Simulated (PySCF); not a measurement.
# doublet [C4H8]+ at 6 levels

Aim: a comparison of 6 runs (U-r2SCAN/6-31G*, UBHLYP/6-31G*, UBLYP/6-31G*, UM06-L/6-31G*, UPBE/6-31G*, USVWN5/6-31G*) of doublet [C4H8]+. 

Program for the calculation: PySCF 2.14.0.

1 further run of the same task is left out (set aside as unsound or not needed).

## 1. Starting point

The species is [C4H8]+ (12 atoms), meant as a doublet with charge +1. SMILES of the parent species: `C/C=C\C`. The coordinates come from a GFN2-xTB relaxation. That shape belongs to the parent species and isn't relaxed for this state.

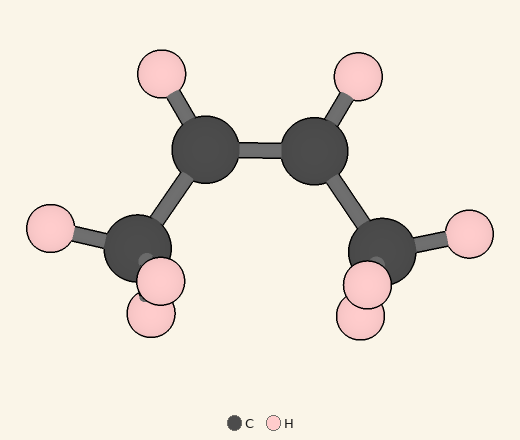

The structure, seen from a chosen angle (carbon dark grey, hydrogen pink).

## 2. A single-point energy at U-r2SCAN/6-31G(d) (spherical functions) (run 1)

File run.py:

```python
from pyscf import gto, dft

system = gto.M(
    atom='''
C     -1.028220     1.142780    -0.163520
C     -0.545940     0.201640     0.895360
C      0.399620    -0.704650     0.695820
C      1.099800    -0.897610    -0.612710
H     -1.443630     0.589190    -1.006110
H     -1.792860     1.810160     0.223580
H     -0.202910     1.744250    -0.545850
H     -1.010510     0.287130     1.867630
H      0.700350    -1.352840     1.506700
H      0.384060    -1.151260    -1.395170
H      1.600880     0.021850    -0.916850
H      1.839370    -1.690640    -0.548890
''',
    max_memory=1860,
    charge=1,
    basis='6-31g*',
    spin=1,
    verbose=3,
)

mf = dft.UKS(system, xc='r2scan')
mf.grids.level = 5
mf.conv_tol = 1e-10
mf.kernel()
if not mf.converged:
    mf = mf.newton().run(mf.mo_coeff, mf.mo_occ)

e_final = mf.e_tot
print(f'total energy: {e_final:.8f} hartree')
```

Launch:

```
$ OMP_NUM_THREADS=1 python run.py
```

The program printed:

```text
converged SCF energy = -156.776568430453  <S^2> = 0.75413768  2S+1 = 2.0041334
total energy: -156.77656843 hartree
```

Run time: 66 s. Hardware: 1 thread of Arm Neoverse V2, shared host; peak memory 0.45 GiB.

## 3. The energy at UBHLYP/6-31G(d) (spherical functions) (run 2)

File calc.py:

```python
from pyscf import gto, dft

system = gto.M(
    atom='''
C   -1.028220   1.142780  -0.163520
C   -0.545940   0.201640   0.895360
C    0.399620  -0.704650   0.695820
C    1.099800  -0.897610  -0.612710
H   -1.443630   0.589190  -1.006110
H   -1.792860   1.810160   0.223580
H   -0.202910   1.744250  -0.545850
H   -1.010510   0.287130   1.867630
H    0.700350  -1.352840   1.506700
H    0.384060  -1.151260  -1.395170
H    1.600880   0.021850  -0.916850
H    1.839370  -1.690640  -0.548890
''',
    verbose=4,
    charge=1,
    spin=1,
    basis='6-31g*',
    max_memory=1860,
)

mf = dft.UKS(system)
mf.xc = 'bhandhlyp'
mf.conv_tol = 1e-10
mf.grids.level = 5
mf.kernel()
if not mf.converged:
    mf = mf.newton().run(mf.mo_coeff, mf.mo_occ)

etot = mf.e_tot
print('E(%s) = %.9f' % ('BHLYP', etot))
```

Launch:

```
$ OMP_NUM_THREADS=1 python calc.py
```

The program printed:

```text
PySCF version 2.14.0

[... 106 lines left out ...]
converged SCF energy = -156.785134834418  <S^2> = 0.75253108  2S+1 = 2.0025295
E(BHLYP) = -156.785134834
```

Wall time 30 s (1 thread of Arm Neoverse V2, shared host); peak memory 0.39 GiB.

Run 3 isn't shown in full; the table further down has it.

## 4. The energy at UM06-L/6-31G(d) (spherical functions) (run 4)

File job.py:

```python
from pyscf import gto, dft

system = gto.M(
    atom='''
C       -1.028220       1.142780      -0.163520
C       -0.545940       0.201640       0.895360
C        0.399620      -0.704650       0.695820
C        1.099800      -0.897610      -0.612710
H       -1.443630       0.589190      -1.006110
H       -1.792860       1.810160       0.223580
H       -0.202910       1.744250      -0.545850
H       -1.010510       0.287130       1.867630
H        0.700350      -1.352840       1.506700
H        0.384060      -1.151260      -1.395170
H        1.600880       0.021850      -0.916850
H        1.839370      -1.690640      -0.548890
''',
    basis='6-31g*',
    verbose=3,
    charge=1,
    spin=1,
    max_memory=1860,
)

mf = dft.UKS(system, xc='m06-l')
mf.grids.level = 5
mf.conv_tol = 1e-10
mf.kernel()
if not mf.converged:
    mf = mf.newton().run(mf.mo_coeff, mf.mo_occ)

e_tot = mf.e_tot
print('E = %.10f Eh' % e_tot)
```

Launch:

```
$ OMP_NUM_THREADS=1 python job.py
```

The program printed:

```text
converged SCF energy = -156.856289856576  <S^2> = 0.75369553  2S+1 = 2.0036921
E = -156.8562898566 Eh
```

Run time: 62 s. Hardware: 1 thread of Arm Neoverse V2, shared host; peak memory 0.45 GiB.

Run 5 isn't shown in full; the table further down has it.

## 5. A single-point energy at USVWN5/6-31G(d) (spherical functions) (run 6)

File run.py:

```python
from pyscf import gto, dft

mol = gto.M(
    atom=[
    ('C', (-1.028220, 1.142780, -0.163520)),
    ('C', (-0.545940, 0.201640, 0.895360)),
    ('C', (0.399620, -0.704650, 0.695820)),
    ('C', (1.099800, -0.897610, -0.612710)),
    ('H', (-1.443630, 0.589190, -1.006110)),
    ('H', (-1.792860, 1.810160, 0.223580)),
    ('H', (-0.202910, 1.744250, -0.545850)),
    ('H', (-1.010510, 0.287130, 1.867630)),
    ('H', (0.700350, -1.352840, 1.506700)),
    ('H', (0.384060, -1.151260, -1.395170)),
    ('H', (1.600880, 0.021850, -0.916850)),
    ('H', (1.839370, -1.690640, -0.548890)),
],
    verbose=3,
    charge=1,
    basis='6-31g*',
    max_memory=1860,
    spin=1,
)

myscf = dft.UKS(mol)
myscf.xc = 'svwn'
myscf.conv_tol = 1e-10
myscf.grids.level = 5
myscf.kernel()
if not myscf.converged:
    myscf = myscf.newton().run(myscf.mo_coeff, myscf.mo_occ)

e_final = myscf.e_tot
print('Final energy', e_final)
```

Launch:

```
$ OMP_NUM_THREADS=1 python run.py
```

The program printed:

```text
converged SCF energy = -155.364615623262  <S^2> = 0.75098601  2S+1 = 2.0009858
Final energy -155.36461562326218
```

It took 18 s on 1 thread of Arm Neoverse V2, shared host; peak memory 0.24 GiB.

## 6. The series

| run | level | energy (Eh) | HOMO energy (eV) | LUMO energy (eV) | ⟨S²⟩ | wall time |
| --- | --- | --- | --- | --- | --- | --- |
| 1 | U-r2SCAN/6-31G* (spherical functions) | -156.776568 | -13.89 | -11.93 | 0.754 | 66 s |
| 2 | UBHLYP/6-31G* (spherical functions) | -156.785135 | -15.94 | -10.00 | 0.753 | 30 s |
| 3 | UBLYP/6-31G* (spherical functions) | -156.788673 | -13.22 | -12.13 | 0.752 | 27 s |
| 4 | UM06-L/6-31G* (spherical functions) | -156.856290 | -13.71 | -11.99 | 0.754 | 62 s |
| 5 | UPBE/6-31G* (spherical functions) | -156.654158 | -13.43 | -12.25 | 0.752 | 27 s |
| 6 | USVWN5/6-31G* (spherical functions) | -155.364616 | -13.36 | -12.53 | 0.751 | 18 s |

## 7. What came out

```
                                 quantity          value
                      run 6: total energy  -155.36462 Eh
run 6: HOMO energy (highest over α and β)      -13.36 eV
 run 6: LUMO energy (lowest over α and β)      -12.53 eV
                              run 6: ⟨S²⟩          0.751
```

What this shows: Totals of different functionals can't be ranked against each other. All runs together took 3.8 min, the longest 66 s.
